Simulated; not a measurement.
# Be4CN3: from a guess to a relaxed structure, part 2 of 3

Aim: relax a trial structure of Be4CN3 and see where it ends.

DFT PBE, scalar-relativistic, plane waves, PAW. The steps go on from the part before.

## Step 4: Rough relaxation on the coarse mesh

input.yaml

```yaml
crystal:
  lattice:
    - [2.76051655, 0.0, 0.0]
    - [0.0, 2.76051655, 0.0]
    - [0.0, 0.0, 7.80791989]
  atoms:
    - { symbol: Be, position: [0.0, 0.0, 0.75] }
    - { symbol: Be, position: [0.5, 0.5, 0.5] }
    - { symbol: Be, position: [0.0, 0.0, 0.25] }
    - { symbol: Be, position: [0.5, 0.5, 0.0] }
    - { symbol: C, position: [0.0, 0.0, 0.5] }
    - { symbol: "N", position: [0.5, 0.5, 0.25] }
    - { symbol: "N", position: [0.0, 0.0, 0.0] }
    - { symbol: "N", position: [0.5, 0.5, 0.75] }
basis:
  ecutwfc: 420
kpoints:
  mp_grid: { grid: [6, 6, 2] }
hamiltonian:
  xc: pbe
scf:
  occupations: { method: gaussian, width: 0.1 }
  lower_state_search: "off"
output:
  forces: true
  stress: true
  eigenvalues: true
relax:
  adjacent_minimum: "off"
  f_tol: 0.04
  max_steps: 70
  cell: { stress_tol: 0.4 }
```

Launch:

```console
$ dft run input.yaml --threads 1 --pin off --max-ram 2048MiB --backend cpu --events-out ev --progress --plain --runs-dir out
```

The program printed:

```text
Warning: RAYON_NUM_THREADS=1 ignored (pool sized by the plan → 1); use --threads N
Engine: dft, x86_64-unknown-linux-gnu
Pseudopotentials: kind: paw
Pseudopotential: Be, paw, valence charge 2, recommended cutoff 420 eV (normal), Be.paw
Pseudopotential: C, paw, valence charge 4, recommended cutoff 420 eV (normal), C.paw
Pseudopotential: N, paw, valence charge 5, recommended cutoff 420 eV (normal), N.paw
Functional definition: PBE
  parameter kappa = 0.804
  parameter beta = 0.06672455060314922
  exchange = pbe_x(kappa = kappa, mu = beta*pi^2/3)
  correlation = pbe_c(beta = beta)
Crystal: 8 atoms, lattice volume = 59.500 Å³
Basis set: ecut = 420 eV, 1191 PW (Γ), exchange–correlation on 40×40×108 points (8 copies of the dense FFT grid, shifted against one another)
Bands: 22, of which v1, the nominal top of the filled ones, is band 14 counted from 1 (13 counted from 0)
Symmetry: 16 space group operations
Space group: P4/mmm (ITA 123), of the structure as read, at distance tolerance 3.9e-5 Å
k-points: 20 of 72
Non-local potential: Be, projectors of the file, l = 0: 2, l = 1: 2, l = 2: 1
Non-local potential: C, projectors of the file, l = 0: 2, l = 1: 2, l = 2: 1
Non-local potential: N, projectors of the file, l = 0: 2, l = 1: 2, l = 2: 1
PAW form: soft (Blöchl's): semilocal exchange-correlation on the pseudo side does not see the compensation charge
PAW one-centre angular grid: Be, 110 points (default); XC on 64 Gauss nodes
PAW one-centre angular grid: C, 110 points (default); XC on 64 Gauss nodes
PAW one-centre angular grid: N, 110 points (default); XC on 64 Gauss nodes
Initial density: superposition of atomic densities (neutral atoms: chi_scale 0, normalization atom), corrected by the library's trained network
Initial wavefunctions: pseudopotential atomic-orbital guess
Functional: x = pbe(κ = 0.804, μ = 0.2195149727645171), c = pbe(β = 0.06672455060314922)
SCF iter   1: F=—  HF=-1770.487435 eV  |F-HF|=—  |Δ(HF+E_count)|=         —  Δρ=4.51e-3  dr2=3.52e-2  ethr=1.77e-3  ⟨swp⟩=6.9  Hψ=2481  notcnv=0  defer=14
preconditioner: auto → none  [metal: Δε(μ)=0.043 eV  Ē_g=12.965 eV  σ=0.100 eV  W_gap=0.23  n_scr=8 (ndim 8)  ℏωp=25.0 eV  f_vac=0.000  D(μ)=3.22/eV (n_scr^D=26)  sad-step TF]
SCF iter   2: F=—  HF=-1770.486333 eV  |F-HF|=—  |Δ(HF+E_count)|=   1.10e-3  Δρ=3.92e-3  dr2=4.08e-2  ethr=1.30e-4  ⟨swp⟩=1.0  Hψ=600  notcnv=0  defer=20
SCF iter   3: F=—  HF=-1770.483902 eV  |F-HF|=—  |Δ(HF+E_count)|=   2.43e-3  Δρ=1.45e-3  dr2=1.37e-3  ethr=1.30e-4  ⟨swp⟩=1.0  Hψ=387  notcnv=0  defer=20
SCF iter   4: F=—  HF=-1770.483785 eV  |F-HF|=—  |Δ(HF+E_count)|=   1.17e-4  Δρ=6.04e-4  dr2=6.34e-4  ethr=5.06e-6  ⟨swp⟩=2.6  Hψ=628  notcnv=0  defer=20
SCF iter   5: F=—  HF=-1770.483769 eV  |F-HF|=—  |Δ(HF+E_count)|=   1.52e-5  Δρ=1.24e-4  dr2=8.44e-6  ethr=2.35e-6  ⟨swp⟩=1.0  Hψ=387  notcnv=0  defer=20
SCF iter   6: F=—  HF=-1770.483715 eV  |F-HF|=—  |Δ(HF+E_count)|=   5.41e-5  Δρ=2.18e-5  dr2=1.00e-7  ethr=3.70e-10  ⟨swp⟩=8.9  Hψ=2374  notcnv=0
SCF iter   7: F=-1770.483716 eV  HF=-1770.483716 eV  |F-HF|=4.58e-9  |Δ(HF+E_count)|=   1.01e-7  Δρ=3.64e-6  dr2=8.69e-9  ethr=3.70e-10  ⟨swp⟩=4.1  Hψ=1247  notcnv=0
SCF 1 converged in 7 iterations: F = -1770.483716 eV  dr2 = 8.69e-9
relax step   1: F+E_penalty+E_count = -1770.48371553 eV  Δ(F+E_penalty+E_count) = +0.000e0 eV  max|allowed force component| = 1.007e0 eV/Å  Δτ_max = 0.0000 Å  P = -18.971 GPa  Ω = 59.500 Å³  (7 SCF iters, dr2 threshold 1.00e-7 eV, accepted)
Crystal: 8 atoms, lattice volume = 55.841 Å³
Basis set: ecut = 420 eV, 1117 PW (Γ), exchange–correlation on 40×40×108 points (8 copies of the dense FFT grid, shifted against one another)
Initial density: handed on by an earlier stage of this run
Initial wavefunctions: those handed on with the density
iter 1 solved again at ethr=1.41e-3 eV; its pass at ethr=3.10e-3 eV (dr2=3.81e-1 eV) is discarded
SCF iter   1: F=—  HF=-1770.952266 eV  |F-HF|=—  |Δ(HF+E_count)|=         —  Δρ=1.69e-2  dr2=3.84e-1  ethr=1.41e-3  ⟨swp⟩=1.4  Hψ=2597  notcnv=0
preconditioner: auto → none  [metal: Δε(μ)=0.085 eV  Ē_g=13.600 eV  σ=0.100 eV  W_gap=0.43  n_scr=8 (ndim 8)  ℏωp=25.8 eV  f_vac=0.000  D(μ)=2.86/eV (n_scr^D=26)]
SCF iter   2: F=—  HF=-1770.924139 eV  |F-HF|=—  |Δ(HF+E_count)|=   2.81e-2  Δρ=5.46e-3  dr2=4.29e-2  ethr=1.41e-3  ⟨swp⟩=1.1  Hψ=442  notcnv=0
SCF iter   3: F=—  HF=-1770.921012 eV  |F-HF|=—  |Δ(HF+E_count)|=   3.13e-3  Δρ=1.23e-3  dr2=2.08e-3  ethr=1.59e-4  ⟨swp⟩=1.0  Hψ=440  notcnv=0
SCF iter   4: F=—  HF=-1770.920964 eV  |F-HF|=—  |Δ(HF+E_count)|=   4.83e-5  Δρ=2.67e-4  dr2=2.43e-5  ethr=7.72e-6  ⟨swp⟩=1.0  Hψ=456  notcnv=0
SCF iter   5: F=—  HF=-1770.920781 eV  |F-HF|=—  |Δ(HF+E_count)|=   1.82e-4  Δρ=7.32e-5  dr2=6.02e-6  ethr=9.01e-8  ⟨swp⟩=2.0  Hψ=642  notcnv=0
SCF iter   6: F=-1770.920781 eV  HF=-1770.920781 eV  |F-HF|=5.02e-7  |Δ(HF+E_count)|=   2.00e-7  Δρ=2.00e-5  dr2=6.27e-7  ethr=2.96e-9  ⟨swp⟩=4.5  Hψ=1895  notcnv=0
SCF 2 converged in 6 iterations: F = -1770.920781 eV  dr2 = 6.27e-7
relax step   2: F+E_penalty+E_count = -1770.92078095 eV  Δ(F+E_penalty+E_count) = -4.371e-1 eV  max|allowed force component| = 1.016e0 eV/Å  Δτ_max = 0.0368 Å  P = -9.508 GPa  Ω = 55.841 Å³  energy of the carried Pulay correction = +1.161e-2 eV  (6 SCF iters, dr2 threshold 8.00e-7 eV, accepted)
Crystal: 8 atoms, lattice volume = 51.169 Å³
Basis set: ecut = 420 eV, 1029 PW (Γ), exchange–correlation on 40×40×108 points (8 copies of the dense FFT grid, shifted against one another)
SCF iter   1: F=—  HF=-1771.632045 eV  |F-HF|=—  |Δ(HF+E_count)|=         —  Δρ=5.49e-2  dr2=4.57e0  ethr=3.10e-3  ⟨swp⟩=6.0  Hψ=2102  notcnv=0  defer=7
preconditioner: auto → none  [metal: Δε(μ)=0.080 eV  Ē_g=14.421 eV  σ=0.100 eV  W_gap=0.39  n_scr=8 (ndim 8)  ℏωp=27.0 eV  f_vac=0.000  D(μ)=1.69/eV (n_scr^D=8)]
SCF iter   2: F=—  HF=-1771.265138 eV  |F-HF|=—  |Δ(HF+E_count)|=   3.67e-1  Δρ=1.48e-2  dr2=1.31e-1  ethr=3.10e-3  ⟨swp⟩=2.0  Hψ=684  notcnv=0  defer=48
SCF iter   3: F=—  HF=-1771.242907 eV  |F-HF|=—  |Δ(HF+E_count)|=   2.22e-2  Δρ=4.98e-3  dr2=2.73e-2  ethr=4.86e-4  ⟨swp⟩=2.8  Hψ=659  notcnv=0  defer=55
SCF iter   4: F=—  HF=-1771.240921 eV  |F-HF|=—  |Δ(HF+E_count)|=   1.99e-3  Δρ=9.09e-4  dr2=1.42e-3  ethr=1.01e-4  ⟨swp⟩=1.0  Hψ=385  notcnv=0  defer=55
SCF iter   5: F=—  HF=-1771.240835 eV  |F-HF|=—  |Δ(HF+E_count)|=   8.69e-5  Δρ=4.05e-4  dr2=5.43e-5  ethr=5.27e-6  ⟨swp⟩=2.0  Hψ=509  notcnv=0  defer=55
SCF iter   6: F=—  HF=-1771.240691 eV  |F-HF|=—  |Δ(HF+E_count)|=   1.43e-4  Δρ=7.89e-5  dr2=1.15e-6  ethr=2.01e-7  ⟨swp⟩=2.1  Hψ=635  notcnv=0  defer=55
SCF iter   7: F=-1771.240693 eV  HF=-1771.240692 eV  |F-HF|=2.32e-8  |Δ(HF+E_count)|=   1.25e-6  Δρ=1.17e-5  dr2=2.08e-8  ethr=2.96e-9  ⟨swp⟩=9.5  Hψ=2072  notcnv=0
SCF 3 converged in 7 iterations: F = -1771.240693 eV  dr2 = 2.08e-8
relax step   3: F+E_penalty+E_count = -1771.24069252 eV  Δ(F+E_penalty+E_count) = -3.199e-1 eV  max|allowed force component| = 6.080e-1 eV/Å  Δτ_max = 0.1077 Å  P = +8.559 GPa  Ω = 51.169 Å³  energy of the carried Pulay correction = +2.754e-2 eV  (7 SCF iters, dr2 threshold 8.00e-7 eV, accepted)
[... 11 lines left out ...]
relax step   4: F+E_penalty+E_count = -1771.32037471 eV  Δ(F+E_penalty+E_count) = -7.968e-2 eV  max|allowed force component| = 4.448e-1 eV/Å  Δτ_max = 0.0273 Å  P = +4.682 GPa  Ω = 52.146 Å³  energy of the carried Pulay correction = +2.410e-2 eV  (7 SCF iters, dr2 threshold 8.00e-7 eV, accepted)
[... 13 lines left out ...]
relax step   5: F+E_penalty+E_count = -1771.36702466 eV  Δ(F+E_penalty+E_count) = -4.665e-2 eV  max|allowed force component| = 1.808e-1 eV/Å  Δτ_max = 0.0853 Å  P = +0.661 GPa  Ω = 53.441 Å³  energy of the carried Pulay correction = +1.962e-2 eV  (8 SCF iters, dr2 threshold 8.00e-7 eV, accepted)
[... 10 lines left out ...]
relax step   6: F+E_penalty+E_count = -1771.38237309 eV  Δ(F+E_penalty+E_count) = -1.535e-2 eV  max|allowed force component| = 6.472e-2 eV/Å  Δτ_max = 0.0286 Å  P = -0.003 GPa  Ω = 53.503 Å³  energy of the carried Pulay correction = +1.941e-2 eV  (6 SCF iters, dr2 threshold 8.00e-7 eV, accepted)
[... 11 lines left out ...]
relax step   7: F+E_penalty+E_count = -1771.38265120 eV  Δ(F+E_penalty+E_count) = -2.781e-4 eV  max|allowed force component| = 2.840e-2 eV/Å  Δτ_max = 0.0077 Å  P = +0.138 GPa  Ω = 53.504 Å³  energy of the carried Pulay correction = +1.941e-2 eV  (6 SCF iters, dr2 threshold 2.62e-7 eV, accepted)
Basis set: ecut = 420 eV, 1053 PW (Γ), exchange–correlation on 36×36×108 points (8 copies of the dense FFT grid, shifted against one another)
Initial wavefunctions: pseudopotential atomic-orbital guess (no wavefunctions were taken with the density)
iter 1 solved again at ethr=2.05e-7 eV; its pass at ethr=3.10e-3 eV (dr2=5.52e-5 eV) is discarded
SCF iter   1: F=—  HF=-1771.370412 eV  |F-HF|=—  |Δ(HF+E_count)|=         —  Δρ=4.49e-4  dr2=1.43e-5  ethr=2.05e-7  ⟨swp⟩=2.6  Hψ=3506  notcnv=0
preconditioner: auto → none  [insulator: Δε(μ)=0.105 eV  Ē_g=13.815 eV  σ=0.100 eV  W_gap=0.54  n_scr=8 (ndim 8)  ℏωp=26.4 eV  f_vac=0.000  D(μ)=1.87/eV (n_scr^D=10)  ε∞_Penn≈4.6]
SCF iter   2: F=—  HF=-1771.370730 eV  |F-HF|=—  |Δ(HF+E_count)|=   3.18e-4  Δρ=2.16e-4  dr2=3.11e-6  ethr=5.28e-8  ⟨swp⟩=2.1  Hψ=678  notcnv=0
SCF iter   3: F=—  HF=-1771.370742 eV  |F-HF|=—  |Δ(HF+E_count)|=   1.23e-5  Δρ=4.32e-5  dr2=7.67e-7  ethr=1.15e-8  ⟨swp⟩=2.4  Hψ=690  notcnv=0
SCF iter   4: F=—  HF=-1771.370742 eV  |F-HF|=—  |Δ(HF+E_count)|=   3.87e-7  Δρ=9.06e-6  dr2=6.13e-8  ethr=2.84e-9  ⟨swp⟩=2.4  Hψ=669  notcnv=0
iter 5 did not close the SCF: its close was put off for the readings that it lacked (scf_convergence_deferred on its scf_iter line)
SCF iter   5: F=-1771.370742 eV  HF=-1771.370742 eV  |F-HF|=5.84e-10  |Δ(HF+E_count)|=   1.72e-8  Δρ=2.58e-6  dr2=2.88e-9  ethr=2.27e-10  ⟨swp⟩=1.0  Hψ=440  notcnv=0
SCF iter   6: F=-1771.370742 eV  HF=-1771.370742 eV  |F-HF|=7.91e-11  |Δ(HF+E_count)|=   1.27e-9  Δρ=1.95e-7  dr2=8.90e-11  ethr=1.07e-11  ⟨swp⟩=2.5  Hψ=1446  notcnv=0
SCF 8 converged in 6 iterations: F = -1771.370742 eV  dr2 = 8.90e-11
relax step   8: F+E_penalty+E_count = -1771.37074236 eV  Δ(F+E_penalty+E_count) = +1.191e-2 eV  max|allowed force component| = 2.837e-2 eV/Å  Δτ_max = 0.0000 Å  P = -0.218 GPa  Ω = 53.504 Å³  stress off target by 3.60e-1 GPa  SCF on the basis re-selected at this cell (its energy is not comparable with the rows above)  (6 SCF iters)
basis re-selected at this cell: Δ(F+E_penalty+E_count) = +1.191e-2 eV, ΔP = -0.356 GPa vs the last step (what re-selecting the basis moved, of the pressure what is left beyond the Pulay correction that the steps carried, after the strain that the cell walked since its last selection, with what the two solves' SCF thresholds leave and, on support functions, any second-order correction that the steps lacked; it is no measure of the basis error at this ecutwfc). The dense FFT grid was sized anew with the basis: this SCF ran on 18×18×54 points, the steps before it on 20×20×54, so part of this shift can come from that change (see relax.cell in the input reference). This SCF's stress stands 3.60e-1 GPa from its target on what of the cell is left free (relax.cell.stress_tol is 4.00e-1 GPa) and its largest allowed force component is 2.84e-2 eV/Å (relax.f_tol is 4.00e-2 eV/Å): within both
SCF converged after 6 iterations
Free energy (F): -1771.370742 eV
Harris-Foulkes:  -1771.370742 eV  (|F-HF|=7.91e-11)
Internal energy: -1771.361398 eV  (E = F + TS)
E sigma→0 (E₀):  -1771.366070 eV
Entropy (-TS):   -0.009344 eV (-1.168 meV/atom)
Fermi energy:    8.857799 eV
--- Per-component energies (eV) ---
  E_band       = 66.086296
  E_kinetic    = 557.021038
  E_local      = -564.332546  (includes V_loc(G=0)·N_el)
  E_nonlocal   = 183.910268
  E_hartree    = 163.378695
  E_xc         = -306.360944
  E_vxc        = -370.714080  (∫ρ·V_xc dr)
  E_paw        = -716.709419  (= ΣΔE_a)
  E_vpaw       = -66.556112  (= ΣTr[D̂ρ^β])
  E_aug_tail   = 0.000277  (compensation charges beyond the density's cutoff)
  E_ewald      = -1088.268767
  E_smearing   = -0.009344  (= −TS)
  E_closure    = 0.000000  (closes the sum)
  Σ components = -1771.370742   (vs F -1771.370742, Δ=0.00e0)
--- Forces (eV/Å), atoms counted from 1 ---
  atom   1  Be     0.00000000     0.00000000    -0.02836927
  atom   2  Be    -0.00000000     0.00000000     0.00000000
  atom   3  Be     0.00000000     0.00000000     0.02836927
  atom   4  Be    -0.00000000    -0.00000000     0.00000000
  atom   5  C      0.00000000    -0.00000000     0.00000000
  atom   6  N      0.00000000     0.00000000    -0.01430293
  atom   7  N     -0.00000000    -0.00000000     0.00000000
  atom   8  N      0.00000000     0.00000000     0.01430293
  max |Σ_I F_I| component: 1.73e-18 eV/Å
--- Stress (GPa, compression-positive) ---
       -0.359863       0.000000       0.000000
        0.000000      -0.359863       0.000000
        0.000000       0.000000       0.066147
  P = ⅓ Tr σ = -0.2179 GPa (-2.179 kbar)
--- Band table (eV; the first three rows and the last of 20) ---
  k-point 0: bands = ["-8.3077", "-6.9219", "-6.3936", "-2.1636", "1.2628", "6.5122", "6.6578", "6.6578", "7.1155", "8.0389", "8.0389", "8.1712", "8.1712", "10.2151", "10.2961", "10.2961", "16.5157", "18.4598", "18.4859", "19.1949", "20.5211", "21.0715"]
  k-point 1: bands = ["-8.1004", "-7.6192", "-5.5729", "-2.9585", "3.1507", "3.7691", "6.9308", "6.9308", "7.1957", "7.1957", "8.8078", "9.0028", "9.0028", "9.8656", "10.0223", "10.0223", "16.5427", "17.6234", "19.7116", "19.7760", "19.9173", "20.4900"]
  k-point 2: bands = ["-7.9319", "-6.6024", "-6.0867", "-2.1191", "1.7200", "5.3041", "5.3083", "5.4654", "7.0533", "7.7516", "8.3355", "8.3771", "8.5009", "9.1313", "10.0535", "10.4841", "17.1219", "18.7251", "18.8267", "19.7576", "20.4392", "21.0638"]
  k-point 19: bands = ["-3.7917", "-3.5053", "-3.4819", "0.7635", "1.9100", "1.9100", "1.9714", "1.9714", "5.1059", "5.1059", "5.5779", "5.5779", "5.9501", "6.3287", "6.3395", "7.6803", "16.7809", "16.8175", "18.1576", "18.7963", "18.7963", "19.1820"]
--- Relaxed structure (7 steps of the walk, 7 accepted, 1 SCFs on fresh bases) ---
  F+E_penalty+E_count = -1771.37074236 eV   max|allowed force component| = 2.837e-2 eV/Å   (the final SCF, on the basis selected at the relaxed cell)
  cell:  # Å, volume = 53.5043 Å³
    - [2.641179408534237, 4.000399488278855e-34, 0.0]
    - [4.000399488278855e-34, 2.641179408534237, 0.0]
    - [0.0, 0.0, 7.669958788414171]
  atoms:
    - { symbol: Be, position: [3.985713153466372e-36, -2.691208026699516e-36, 0.7802419441268755] }
    - { symbol: Be, position: [0.5, 0.5, 0.5] }
    - { symbol: Be, position: [2.895603573031125e-36, 1.7032962194300735e-37, 0.21975805587312447] }
    - { symbol: Be, position: [0.5, 0.5, 1.110874279203707e-19] }
    - { symbol: C, position: [4.428570170518191e-37, -2.0098895389274867e-36, 0.5] }
    - { symbol: N, position: [0.5, 0.5, 0.26716139899619257] }
    - { symbol: N, position: [-1.018571139219184e-35, 3.0659331949741324e-37, 1.110874279203707e-19] }
    - { symbol: N, position: [0.5, 0.5, 0.7328386010038075] }
```

It took 11 s on 1 thread of Intel Xeon 6975P-C (Granite Rapids), shared host; peak memory 0.39 GiB.

The steps of the relaxation:

```csv
step,E - E(step 1) (eV/cell),largest force component (eV/Å),pressure (GPa),volume (Å³)
1,0.0000,1.0066,-18.97,59.50
2,-0.4371,1.0157,-9.51,55.84
3,-0.7570,0.6080,8.56,51.17
4,-0.8367,0.4448,4.68,52.15
5,-0.8833,0.1808,0.66,53.44
6,-0.8987,0.0647,0.00,53.50
7,-0.8989,0.0284,0.14,53.50
8,-0.8870,0.0284,-0.22,53.50
```

Step 1 is the start. Step 8 repeats the geometry before it on a plane-wave basis chosen anew for that cell, so its energy need not be comparable with the rows above.

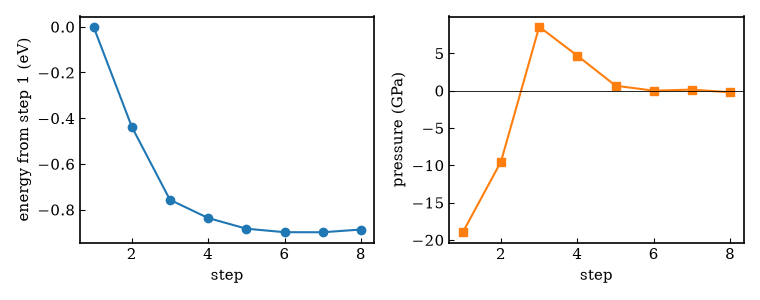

Energy and pressure along the relaxation.

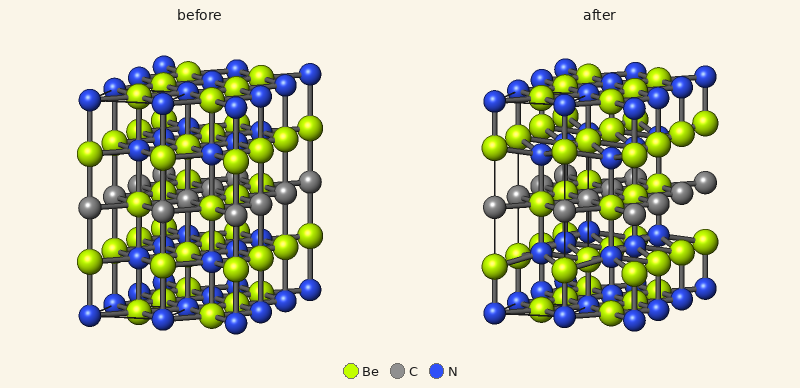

The structure before (left) and after (right) the relaxation, drawn at the same scale.

|  | before | after | change |
| --- | --- | --- | --- |
| a (Å) | 2.761 | 2.641 | -4.3 % |
| b (Å) | 2.761 | 2.641 | -4.3 % |
| c (Å) | 7.808 | 7.670 | -1.8 % |
| volume (Å³/atom) | 7.44 | 6.69 | -10.1 % |
| shortest distance (Å) | 1.952 | 1.686 | -13.6 % |
| space group (0.01 Å) | P4/mmm | P4/mmm | same |

Forces and stress were held to the start's 16 operations: a distortion of lower symmetry was not tested.

## Step 5: Spin check on a coarse mesh

input.yaml

```yaml
crystal:
  lattice:
    - [2.6411794085, 0.0, 0.0]
    - [0.0, 2.6411794085, 0.0]
    - [0.0, 0.0, 7.6699587884]
  atoms:
    - { symbol: Be, position: [0.0, 0.0, 0.7802419441] }
    - { symbol: Be, position: [0.5, 0.5, 0.5] }
    - { symbol: Be, position: [0.0, 0.0, 0.2197580559] }
    - { symbol: Be, position: [0.5, 0.5, 0.0] }
    - { symbol: C, position: [0.0, 0.0, 0.5], spin: 1.0 }
    - { symbol: "N", position: [0.5, 0.5, 0.267161399], spin: 1.0 }
    - { symbol: "N", position: [0.0, 0.0, 0.0], spin: 1.0 }
    - { symbol: "N", position: [0.5, 0.5, 0.732838601], spin: 1.0 }
basis:
  ecutwfc: 420
kpoints:
  mp_grid: { grid: [6, 6, 2] }
hamiltonian:
  xc: pbe
scf:
  occupations: { method: gaussian, width: 0.1 }
  lower_state_search: "off"
output:
  forces: true
  stress: true
  eigenvalues: true
  populations: true
magnetization:
  spin_polarized: true
```

Launch:

```console
$ dft run input.yaml --threads 1 --pin off --max-ram 2048MiB --backend cpu --events-out ev --progress --plain --runs-dir out
```

The program printed, cut to the lines that bear on the results:

```text
[...]
SCF converged after 28 iterations
Magnetization: 0.0000 μB (13.5000 up, 13.5000 down)
Absolute magnetization: 0.0000 μB (∫|ρ↑−ρ↓|, with the PAW one-centre terms)
Spin contamination: 0.0000 ħ² per cell (⟨S²⟩ above its minimum at these occupations)
[...]
Free energy (F): -1771.370742 eV
[...]
E sigma→0 (E₀):  -1771.366070 eV
Entropy (-TS):   -0.009344 eV (-1.168 meV/atom)
Fermi energy:    8.857798 eV
[...]
--- Band table (eV; the first three rows and the last of 40) ---
[... band rows left out ...]
[...]
--- Löwdin populations: 8 sites ---
  site symbol       q [e]    m [muB]
     0     Be      0.4738     0.0000
     1     Be      0.4414    -0.0000
     2     Be      0.4738     0.0000
     3     Be      0.4768     0.0000
     4      C      5.0096     0.0000
     5      N      6.2829     0.0000
     6      N      6.5950     0.0000
     7      N      6.2829     0.0000
  spilling = 0.035694 (of n_electrons = 27.000000)
```

It took 3.9 s on 1 thread of Intel Xeon 6975P-C (Granite Rapids), shared host; peak memory 0.38 GiB.

By site:

```csv
atom,Löwdin electrons
Be1,0.47
Be2,0.44
Be3,0.47
Be4,0.48
C5,5.01
N6,6.28
N7,6.59
N8,6.28
```

The Löwdin counts miss 0.96 of the 27 electrons, which the atomic orbitals do not span, so they are no charges.

The same cell is solved with trial moments on C and N. The largest site moment that stays is 0.00 μB and the cell's total 0.00 μB. The workflow keeps spin only above 0.25 μB on a site, so the next run goes without spin.

(Part 2 of 3 ends here.)
